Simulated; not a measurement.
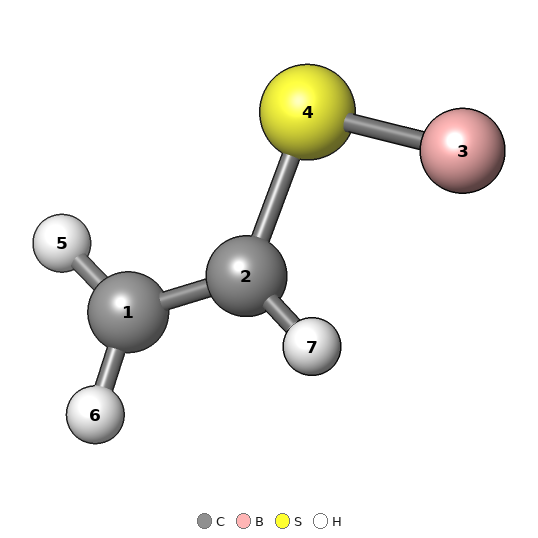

Atoms carry their numbers in the input. The computed structure is the end point of a PBE-D4/def2-SVP optimisation. No frequency run is at hand to confirm it as a minimum.

> Describe the coordination of atom 1.

C1 has 3 neighbours (C2 at 1.34, H5 at 1.10, H6 at 1.10 Å); the arrangement is trigonal planar.

> How are the neighbours of atom 4 arranged?

S4 has 2 neighbours (C2 at 1.78, B3 at 1.83 Å); the arrangement is bent.

> Describe the coordination of atom 2.

C2 has 3 neighbours (C1 at 1.34, S4 at 1.78, H7 at 1.10 Å); the arrangement is trigonal planar.

> What is the dihedral angle C1–C2–S4–B3?

179° in size, that is anti.

Run time: the run behind this (7 atoms in its input) took 18 s of wall time on 2 threads of AMD EPYC 7R43. The host was shared, so the time is rough. The program was a development build.
